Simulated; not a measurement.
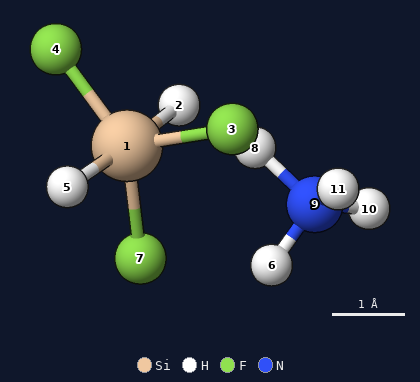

*The starting structure (ball-and-stick view, seen at a tilt; atoms are numbered from 1 in the order of the input).*

Bond lengths as drawn: F–Si 1.69 to 1.74 Å, H–N 1.03 to 1.16 Å and H–Si 1.51 to 1.65 Å.

**Run report: SiNH$_{6}$F$_{3}$, molecular dynamics (part 1 of 4)**

- system: SiNH$_{6}$F$_{3}$
- method: RKS PBE-D4/cc-pVDZ

It belongs to a series of runs on one base structure; here: dynamics from the highest image of the converged band. Figures and captions count atoms from 1; the log counts them from 0 in places.

The program's output
```
Engine: dft, aarch64-unknown-linux-gnu
Functional definition: PBE
  parameter kappa = 0.804
  parameter beta = 0.06672455060314922
  exchange = pbe_x(kappa = kappa, mu = beta*pi^2/3)
  correlation = pbe_c(beta = beta)
1192 factors; their error is unknown
mean field evaluation 1: about -17598.2345 eV, gradient 6.5e1 eV
mean field evaluation 2: about -17583.4104 eV, gradient 1.1e2 eV
mean field evaluation 4: about -17605.2502 eV, gradient 6.2e0 eV
mean field evaluation 8: about -17605.3197 eV, gradient 1.3e-1 eV
mean field evaluation 16: about -17605.2751 eV, gradient 2.3e-4 eV
mean field -17605.27510485 eV, -646.9819268194 hartree, gradient 7.3e-5 eV, S^2 0.000000; 0 other end points of the search recorded, 0 dependent functions left out
the calculation of the forces begins
reference -17605.27513973 eV, -646.9819281011 hartree; 27, 27 occupied and 77, 77 virtual orbitals, 1192 factors
md step     0: t =     0.00 fs  T =   100.0 K  F+E_penalty+E_count = -17605.44712810 eV  E_kin = 0.116334 eV  conserved = -17605.33079410 eV  (27 SCF iters)
these checks for a lower state are left out or cut short: starts, cluster_reference, orbital_swaps, neighbouring_geometries, increment
1192 factors; their error is unknown
mean field -17605.27361386 eV, -646.9818720263 hartree, gradient 1.4e-5 eV, S^2 0.000000; 0 other end points of the search recorded, 0 dependent functions left out
the calculation of the forces begins
reference -17605.27364869 eV, -646.9818733064 hartree; 27, 27 occupied and 77, 77 virtual orbitals, 1192 factors
md step     1: t =     0.50 fs  T =    98.7 K  F+E_penalty+E_count = -17605.44556664 eV  E_kin = 0.114800 eV  conserved = -17605.33076712 eV  (31 SCF iters)
[... from here on the SCF iterations and repeated set-up lines of each step are left out, up to the last step ...]
md step     2: t =     1.00 fs  T =    95.2 K  F+E_penalty+E_count = -17605.44148120 eV  E_kin = 0.110785 eV  conserved = -17605.33069665 eV  (31 SCF iters)
md step     3: t =     1.50 fs  T =    90.6 K  F+E_penalty+E_count = -17605.43596636 eV  E_kin = 0.105358 eV  conserved = -17605.33060855 eV  (31 SCF iters)
md step     4: t =     2.00 fs  T =    85.8 K  F+E_penalty+E_count = -17605.43038758 eV  E_kin = 0.099850 eV  conserved = -17605.33053717 eV  (31 SCF iters)
md step     5: t =     2.50 fs  T =    82.0 K  F+E_penalty+E_count = -17605.42585273 eV  E_kin = 0.095344 eV  conserved = -17605.33050906 eV  (31 SCF iters)
md step     6: t =     3.00 fs  T =    79.3 K  F+E_penalty+E_count = -17605.42280611 eV  E_kin = 0.092277 eV  conserved = -17605.33052955 eV  (32 SCF iters)
md step     7: t =     3.50 fs  T =    77.7 K  F+E_penalty+E_count = -17605.42094479 eV  E_kin = 0.090363 eV  conserved = -17605.33058131 eV  (31 SCF iters)
md step     8: t =     4.00 fs  T =    76.4 K  F+E_penalty+E_count = -17605.41948077 eV  E_kin = 0.088846 eV  conserved = -17605.33063479 eV  (32 SCF iters)
md step     9: t =     4.50 fs  T =    74.7 K  F+E_penalty+E_count = -17605.41759043 eV  E_kin = 0.086926 eV  conserved = -17605.33066443 eV  (31 SCF iters)
md step    10: t =     5.00 fs  T =    72.3 K  F+E_penalty+E_count = -17605.41481369 eV  E_kin = 0.084155 eV  conserved = -17605.33065848 eV  (31 SCF iters)
md step    11: t =     5.50 fs  T =    69.3 K  F+E_penalty+E_count = -17605.41123677 eV  E_kin = 0.080614 eV  conserved = -17605.33062236 eV  (31 SCF iters)
md step    12: t =     6.00 fs  T =    66.1 K  F+E_penalty+E_count = -17605.40741541 eV  E_kin = 0.076842 eV  conserved = -17605.33057302 eV  (31 SCF iters)
md step    13: t =     6.50 fs  T =    63.3 K  F+E_penalty+E_count = -17605.40411457 eV  E_kin = 0.073583 eV  conserved = -17605.33053122 eV  (32 SCF iters)
md step    14: t =     7.00 fs  T =    61.4 K  F+E_penalty+E_count = -17605.40198634 eV  E_kin = 0.071473 eV  conserved = -17605.33051347 eV  (23 SCF iters)
md step    15: t =     7.50 fs  T =    60.8 K  F+E_penalty+E_count = -17605.40130505 eV  E_kin = 0.070777 eV  conserved = -17605.33052790 eV  (32 SCF iters)
md step    16: t =     8.00 fs  T =    61.3 K  F+E_penalty+E_count = -17605.40183875 eV  E_kin = 0.071267 eV  conserved = -17605.33057167 eV  (31 SCF iters)
md step    17: t =     8.50 fs  T =    62.1 K  F+E_penalty+E_count = -17605.40289547 eV  E_kin = 0.072264 eV  conserved = -17605.33063140 eV  (30 SCF iters)
md step    18: t =     9.00 fs  T =    62.6 K  F+E_penalty+E_count = -17605.40353719 eV  E_kin = 0.072851 eV  conserved = -17605.33068653 eV  (31 SCF iters)
md step    19: t =     9.50 fs  T =    62.1 K  F+E_penalty+E_count = -17605.40290652 eV  E_kin = 0.072191 eV  conserved = -17605.33071527 eV  (32 SCF iters)
md step    20: t =    10.00 fs  T =    60.1 K  F+E_penalty+E_count = -17605.40056623 eV  E_kin = 0.069863 eV  conserved = -17605.33070307 eV  (31 SCF iters)
md step    21: t =    10.50 fs  T =    56.8 K  F+E_penalty+E_count = -17605.39671951 eV  E_kin = 0.066069 eV  conserved = -17605.33065063 eV  (31 SCF iters)
md step    22: t =    11.00 fs  T =    53.0 K  F+E_penalty+E_count = -17605.39219190 eV  E_kin = 0.061615 eV  conserved = -17605.33057647 eV  (31 SCF iters)
md step    23: t =    11.50 fs  T =    49.5 K  F+E_penalty+E_count = -17605.38813841 eV  E_kin = 0.057627 eV  conserved = -17605.33051105 eV  (31 SCF iters)
md step    24: t =    12.00 fs  T =    47.4 K  F+E_penalty+E_count = -17605.38557206 eV  E_kin = 0.055089 eV  conserved = -17605.33048294 eV  (32 SCF iters)
md step    25: t =    12.50 fs  T =    46.8 K  F+E_penalty+E_count = -17605.38492645 eV  E_kin = 0.054422 eV  conserved = -17605.33050410 eV  (24 SCF iters)
md step    26: t =    13.00 fs  T =    47.5 K  F+E_penalty+E_count = -17605.38587278 eV  E_kin = 0.055309 eV  conserved = -17605.33056374 eV  (23 SCF iters)
md step    27: t =    13.50 fs  T =    48.9 K  F+E_penalty+E_count = -17605.38748429 eV  E_kin = 0.056850 eV  conserved = -17605.33063455 eV  (31 SCF iters)
md step    28: t =    14.00 fs  T =    49.8 K  F+E_penalty+E_count = -17605.38865576 eV  E_kin = 0.057969 eV  conserved = -17605.33068669 eV  (31 SCF iters)
md step    29: t =    14.50 fs  T =    49.7 K  F+E_penalty+E_count = -17605.38856516 eV  E_kin = 0.057864 eV  conserved = -17605.33070117 eV  (32 SCF iters)
md step    30: t =    15.00 fs  T =    48.4 K  F+E_penalty+E_count = -17605.38697382 eV  E_kin = 0.056298 eV  conserved = -17605.33067570 eV  (31 SCF iters)
md step    31: t =    15.50 fs  T =    46.1 K  F+E_penalty+E_count = -17605.38426856 eV  E_kin = 0.053645 eV  conserved = -17605.33062309 eV  (31 SCF iters)
md step    32: t =    16.00 fs  T =    43.6 K  F+E_penalty+E_count = -17605.38126994 eV  E_kin = 0.050706 eV  conserved = -17605.33056354 eV  (33 SCF iters)
md step    33: t =    16.50 fs  T =    41.6 K  F+E_penalty+E_count = -17605.37891273 eV  E_kin = 0.048395 eV  conserved = -17605.33051778 eV  (25 SCF iters)
md step    34: t =    17.00 fs  T =    40.8 K  F+E_penalty+E_count = -17605.37791841 eV  E_kin = 0.047418 eV  conserved = -17605.33050037 eV  (25 SCF iters)
md step    35: t =    17.50 fs  T =    41.3 K  F+E_penalty+E_count = -17605.37856312 eV  E_kin = 0.048047 eV  conserved = -17605.33051616 eV  (24 SCF iters)
md step    36: t =    18.00 fs  T =    43.0 K  F+E_penalty+E_count = -17605.38060164 eV  E_kin = 0.050043 eV  conserved = -17605.33055889 eV  (32 SCF iters)
md step    37: t =    18.50 fs  T =    45.3 K  F+E_penalty+E_count = -17605.38336662 eV  E_kin = 0.052753 eV  conserved = -17605.33061322 eV  (33 SCF iters)
md step    38: t =    19.00 fs  T =    47.6 K  F+E_penalty+E_count = -17605.38601368 eV  E_kin = 0.055355 eV  conserved = -17605.33065880 eV  (30 SCF iters)
md step    39: t =    19.50 fs  T =    49.1 K  F+E_penalty+E_count = -17605.38784008 eV  E_kin = 0.057162 eV  conserved = -17605.33067762 eV  (31 SCF iters)
md step    40: t =    20.00 fs  T =    49.8 K  F+E_penalty+E_count = -17605.38856318 eV  E_kin = 0.057901 eV  conserved = -17605.33066196 eV  (31 SCF iters)
md step    41: t =    20.50 fs  T =    49.7 K  F+E_penalty+E_count = -17605.38843646 eV  E_kin = 0.057817 eV  conserved = -17605.33061929 eV  (31 SCF iters)
md step    42: t =    21.00 fs  T =    49.5 K  F+E_penalty+E_count = -17605.38812741 eV  E_kin = 0.057557 eV  conserved = -17605.33057085 eV  (32 SCF iters)
md step    43: t =    21.50 fs  T =    49.7 K  F+E_penalty+E_count = -17605.38838510 eV  E_kin = 0.057843 eV  conserved = -17605.33054248 eV  (31 SCF iters)
md step    44: t =    22.00 fs  T =    50.8 K  F+E_penalty+E_count = -17605.38964422 eV  E_kin = 0.059093 eV  conserved = -17605.33055102 eV  (32 SCF iters)
md step    45: t =    22.50 fs  T =    52.6 K  F+E_penalty+E_count = -17605.39176835 eV  E_kin = 0.061173 eV  conserved = -17605.33059488 eV  (32 SCF iters)
md step    46: t =    23.00 fs  T =    54.5 K  F+E_penalty+E_count = -17605.39407372 eV  E_kin = 0.063419 eV  conserved = -17605.33065490 eV  (31 SCF iters)
md step    47: t =    23.50 fs  T =    55.8 K  F+E_penalty+E_count = -17605.39562381 eV  E_kin = 0.064920 eV  conserved = -17605.33070415 eV  (31 SCF iters)
md step    48: t =    24.00 fs  T =    55.8 K  F+E_penalty+E_count = -17605.39564592 eV  E_kin = 0.064925 eV  conserved = -17605.33072069 eV  (31 SCF iters)
md step    49: t =    24.50 fs  T =    54.3 K  F+E_penalty+E_count = -17605.39387237 eV  E_kin = 0.063175 eV  conserved = -17605.33069689 eV  (31 SCF iters)
md step    50: t =    25.00 fs  T =    51.6 K  F+E_penalty+E_count = -17605.39066449 eV  E_kin = 0.060024 eV  conserved = -17605.33064086 eV  (31 SCF iters)
md step    51: t =    25.50 fs  T =    48.4 K  F+E_penalty+E_count = -17605.38689068 eV  E_kin = 0.056319 eV  conserved = -17605.33057192 eV  (31 SCF iters)
md step    52: t =    26.00 fs  T =    45.7 K  F+E_penalty+E_count = -17605.38362740 eV  E_kin = 0.053115 eV  conserved = -17605.33051264 eV  (31 SCF iters)
md step    53: t =    26.50 fs  T =    44.1 K  F+E_penalty+E_count = -17605.38180541 eV  E_kin = 0.051324 eV  conserved = -17605.33048118 eV  (31 SCF iters)
md step    54: t =    27.00 fs  T =    44.2 K  F+E_penalty+E_count = -17605.38192218 eV  E_kin = 0.051436 eV  conserved = -17605.33048599 eV  (32 SCF iters)
md step    55: t =    27.50 fs  T =    45.9 K  F+E_penalty+E_count = -17605.38390586 eV  E_kin = 0.053382 eV  conserved = -17605.33052401 eV  (31 SCF iters)
md step    56: t =    28.00 fs  T =    48.6 K  F+E_penalty+E_count = -17605.38716477 eV  E_kin = 0.056583 eV  conserved = -17605.33058148 eV  (31 SCF iters)
md step    57: t =    28.50 fs  T =    51.7 K  F+E_penalty+E_count = -17605.39080466 eV  E_kin = 0.060166 eV  conserved = -17605.33063825 eV  (31 SCF iters)
md step    58: t =    29.00 fs  T =    54.4 K  F+E_penalty+E_count = -17605.39394586 eV  E_kin = 0.063272 eV  conserved = -17605.33067424 eV  (30 SCF iters)
md step    59: t =    29.50 fs  T =    56.2 K  F+E_penalty+E_count = -17605.39603577 eV  E_kin = 0.065359 eV  conserved = -17605.33067711 eV  (31 SCF iters)
md step    60: t =    30.00 fs  T =    57.1 K  F+E_penalty+E_count = -17605.39703743 eV  E_kin = 0.066389 eV  conserved = -17605.33064825 eV  (31 SCF iters)
md step    61: t =    30.50 fs  T =    57.4 K  F+E_penalty+E_count = -17605.39740517 eV  E_kin = 0.066802 eV  conserved = -17605.33060315 eV  (31 SCF iters)
md step    62: t =    31.00 fs  T =    57.8 K  F+E_penalty+E_count = -17605.39784160 eV  E_kin = 0.067276 eV  conserved = -17605.33056513 eV  (31 SCF iters)
md step    63: t =    31.50 fs  T =    58.8 K  F+E_penalty+E_count = -17605.39893750 eV  E_kin = 0.068383 eV  conserved = -17605.33055413 eV  (31 SCF iters)
md step    64: t =    32.00 fs  T =    60.4 K  F+E_penalty+E_count = -17605.40086829 eV  E_kin = 0.070292 eV  conserved = -17605.33057591 eV  (31 SCF iters)
md step    65: t =    32.50 fs  T =    62.5 K  F+E_penalty+E_count = -17605.40330455 eV  E_kin = 0.072685 eV  conserved = -17605.33061957 eV  (31 SCF iters)
md step    66: t =    33.00 fs  T =    64.4 K  F+E_penalty+E_count = -17605.40557958 eV  E_kin = 0.074916 eV  conserved = -17605.33066319 eV  (31 SCF iters)
md step    67: t =    33.50 fs  T =    65.6 K  F+E_penalty+E_count = -17605.40702460 eV  E_kin = 0.076339 eV  conserved = -17605.33068537 eV  (31 SCF iters)
md step    68: t =    34.00 fs  T =    65.9 K  F+E_penalty+E_count = -17605.40729992 eV  E_kin = 0.076625 eV  conserved = -17605.33067515 eV  (31 SCF iters)
md step    69: t =    34.50 fs  T =    65.3 K  F+E_penalty+E_count = -17605.40656766 eV  E_kin = 0.075932 eV  conserved = -17605.33063588 eV  (31 SCF iters)
md step    70: t =    35.00 fs  T =    64.3 K  F+E_penalty+E_count = -17605.40544079 eV  E_kin = 0.074858 eV  conserved = -17605.33058323 eV  (31 SCF iters)
md step    71: t =    35.50 fs  T =    63.8 K  F+E_penalty+E_count = -17605.40474440 eV  E_kin = 0.074207 eV  conserved = -17605.33053720 eV  (32 SCF iters)
md step    72: t =    36.00 fs  T =    64.2 K  F+E_penalty+E_count = -17605.40520136 eV  E_kin = 0.074686 eV  conserved = -17605.33051500 eV  (31 SCF iters)
md step    73: t =    36.50 fs  T =    65.9 K  F+E_penalty+E_count = -17605.40716314 eV  E_kin = 0.076638 eV  conserved = -17605.33052483 eV  (31 SCF iters)
md step    74: t =    37.00 fs  T =    68.7 K  F+E_penalty+E_count = -17605.41047874 eV  E_kin = 0.079915 eV  conserved = -17605.33056374 eV  (31 SCF iters)
md step    75: t =    37.50 fs  T =    72.1 K  F+E_penalty+E_count = -17605.41453696 eV  E_kin = 0.083918 eV  conserved = -17605.33061944 eV  (31 SCF iters)
md step    76: t =    38.00 fs  T =    75.5 K  F+E_penalty+E_count = -17605.41846102 eV  E_kin = 0.087787 eV  conserved = -17605.33067390 eV  (31 SCF iters)
md step    77: t =    38.50 fs  T =    78.0 K  F+E_penalty+E_count = -17605.42139372 eV  E_kin = 0.090685 eV  conserved = -17605.33070888 eV  (31 SCF iters)
md step    78: t =    39.00 fs  T =    79.1 K  F+E_penalty+E_count = -17605.42278358 eV  E_kin = 0.092071 eV  conserved = -17605.33071240 eV  (28 SCF iters)
md step    79: t =    39.50 fs  T =    79.0 K  F+E_penalty+E_count = -17605.42257261 eV  E_kin = 0.091889 eV  conserved = -17605.33068335 eV  (31 SCF iters)
md step    80: t =    40.00 fs  T =    77.9 K  F+E_penalty+E_count = -17605.42120904 eV  E_kin = 0.090576 eV  conserved = -17605.33063352 eV  (31 SCF iters)
md step    81: t =    40.50 fs  T =    76.4 K  F+E_penalty+E_count = -17605.41946208 eV  E_kin = 0.088878 eV  conserved = -17605.33058358 eV  (31 SCF iters)
md step    82: t =    41.00 fs  T =    75.3 K  F+E_penalty+E_count = -17605.41810142 eV  E_kin = 0.087547 eV  conserved = -17605.33055437 eV  (32 SCF iters)
md step    83: t =    41.50 fs  T =    74.8 K  F+E_penalty+E_count = -17605.41757581 eV  E_kin = 0.087019 eV  conserved = -17605.33055724 eV  (31 SCF iters)
md step    84: t =    42.00 fs  T =    75.0 K  F+E_penalty+E_count = -17605.41783902 eV  E_kin = 0.087251 eV  conserved = -17605.33058847 eV  (31 SCF iters)
md step    85: t =    42.50 fs  T =    75.5 K  F+E_penalty+E_count = -17605.41840737 eV  E_kin = 0.087776 eV  conserved = -17605.33063124 eV  (30 SCF iters)
md step    86: t =    43.00 fs  T =    75.6 K  F+E_penalty+E_count = -17605.41861938 eV  E_kin = 0.087956 eV  conserved = -17605.33066371 eV  (31 SCF iters)
md step    87: t =    43.50 fs  T =    75.0 K  F+E_penalty+E_count = -17605.41796956 eV  E_kin = 0.087300 eV  conserved = -17605.33067000 eV  (31 SCF iters)
md step    88: t =    44.00 fs  T =    73.7 K  F+E_penalty+E_count = -17605.41635454 eV  E_kin = 0.085707 eV  conserved = -17605.33064717 eV  (31 SCF iters)
md step    89: t =    44.50 fs  T =    71.8 K  F+E_penalty+E_count = -17605.41412314 eV  E_kin = 0.083518 eV  conserved = -17605.33060531 eV  (31 SCF iters)
md step    90: t =    45.00 fs  T =    69.9 K  F+E_penalty+E_count = -17605.41192338 eV  E_kin = 0.081362 eV  conserved = -17605.33056181 eV  (31 SCF iters)
md step    91: t =    45.50 fs  T =    68.7 K  F+E_penalty+E_count = -17605.41043243 eV  E_kin = 0.079899 eV  conserved = -17605.33053366 eV  (31 SCF iters)
md step    92: t =    46.00 fs  T =    68.4 K  F+E_penalty+E_count = -17605.41009338 eV  E_kin = 0.079563 eV  conserved = -17605.33053040 eV  (31 SCF iters)
md step    93: t =    46.50 fs  T =    69.1 K  F+E_penalty+E_count = -17605.41096331 eV  E_kin = 0.080412 eV  conserved = -17605.33055172 eV  (31 SCF iters)
md step    94: t =    47.00 fs  T =    70.6 K  F+E_penalty+E_count = -17605.41271570 eV  E_kin = 0.082127 eV  conserved = -17605.33058857 eV  (31 SCF iters)
md step    95: t =    47.50 fs  T =    72.3 K  F+E_penalty+E_count = -17605.41478234 eV  E_kin = 0.084156 eV  conserved = -17605.33062679 eV  (31 SCF iters)
md step    96: t =    48.00 fs  T =    73.9 K  F+E_penalty+E_count = -17605.41657760 eV  E_kin = 0.085926 eV  conserved = -17605.33065148 eV  (31 SCF iters)
md step    97: t =    48.50 fs  T =    74.9 K  F+E_penalty+E_count = -17605.41773134 eV  E_kin = 0.087078 eV  conserved = -17605.33065289 eV  (28 SCF iters)
md step    98: t =    49.00 fs  T =    75.3 K  F+E_penalty+E_count = -17605.41824669 eV  E_kin = 0.087618 eV  conserved = -17605.33062874 eV  (31 SCF iters)
md step    99: t =    49.50 fs  T =    75.6 K  F+E_penalty+E_count = -17605.41852473 eV  E_kin = 0.087937 eV  conserved = -17605.33058806 eV  (30 SCF iters)
md step   100: t =    50.00 fs  T =    76.2 K  F+E_penalty+E_count = -17605.41922457 eV  E_kin = 0.088678 eV  conserved = -17605.33054707 eV  (30 SCF iters)
md step   101: t =    50.50 fs  T =    77.8 K  F+E_penalty+E_count = -17605.42100647 eV  E_kin = 0.090483 eV  conserved = -17605.33052337 eV  (31 SCF iters)
md step   102: t =    51.00 fs  T =    80.6 K  F+E_penalty+E_count = -17605.42425806 eV  E_kin = 0.093730 eV  conserved = -17605.33052758 eV  (30 SCF iters)
md step   103: t =    51.50 fs  T =    84.6 K  F+E_penalty+E_count = -17605.42892982 eV  E_kin = 0.098372 eV  conserved = -17605.33055785 eV  (30 SCF iters)
md step   104: t =    52.00 fs  T =    89.4 K  F+E_penalty+E_count = -17605.43456205 eV  E_kin = 0.103961 eV  conserved = -17605.33060067 eV  (30 SCF iters)
md step   105: t =    52.50 fs  T =    94.4 K  F+E_penalty+E_count = -17605.44049482 eV  E_kin = 0.109857 eV  conserved = -17605.33063733 eV  (30 SCF iters)
md step   106: t =    53.00 fs  T =    99.3 K  F+E_penalty+E_count = -17605.44615765 eV  E_kin = 0.115504 eV  conserved = -17605.33065337 eV  (30 SCF iters)
md step   107: t =    53.50 fs  T =   103.7 K  F+E_penalty+E_count = -17605.45129158 eV  E_kin = 0.120646 eV  conserved = -17605.33064607 eV  (30 SCF iters)
md step   108: t =    54.00 fs  T =   107.8 K  F+E_penalty+E_count = -17605.45599525 eV  E_kin = 0.125371 eV  conserved = -17605.33062415 eV  (30 SCF iters)
md step   109: t =    54.50 fs  T =   111.7 K  F+E_penalty+E_count = -17605.46059487 eV  E_kin = 0.129993 eV  conserved = -17605.33060177 eV  (30 SCF iters)
md step   110: t =    55.00 fs  T =   115.9 K  F+E_penalty+E_count = -17605.46542982 eV  E_kin = 0.134840 eV  conserved = -17605.33059013 eV  (30 SCF iters)
md step   111: t =    55.50 fs  T =   120.4 K  F+E_penalty+E_count = -17605.47067639 eV  E_kin = 0.140083 eV  conserved = -17605.33059324 eV  (30 SCF iters)
md step   112: t =    56.00 fs  T =   125.2 K  F+E_penalty+E_count = -17605.47628464 eV  E_kin = 0.145677 eV  conserved = -17605.33060719 eV  (30 SCF iters)
md step   113: t =    56.50 fs  T =   130.2 K  F+E_penalty+E_count = -17605.48203825 eV  E_kin = 0.151415 eV  conserved = -17605.33062288 eV  (30 SCF iters)
md step   114: t =    57.00 fs  T =   135.0 K  F+E_penalty+E_count = -17605.48769156 eV  E_kin = 0.157060 eV  conserved = -17605.33063116 eV  (29 SCF iters)
md step   115: t =    57.50 fs  T =   139.7 K  F+E_penalty+E_count = -17605.49311232 eV  E_kin = 0.162486 eV  conserved = -17605.33062628 eV  (30 SCF iters)
```

The PBE-D4/cc-pVDZ dynamics run behind this (11 atoms in its input) took 6.2 min of wall time on 2 threads of Arm Neoverse V1, with a peak memory of 0.14 GiB. The command was `dft run input.yaml --threads 2 --pin off --max-ram 3072MiB --backend cpu --events-out ev --progress --plain --runs-dir out`. The host was shared with other jobs. The program was a development build.
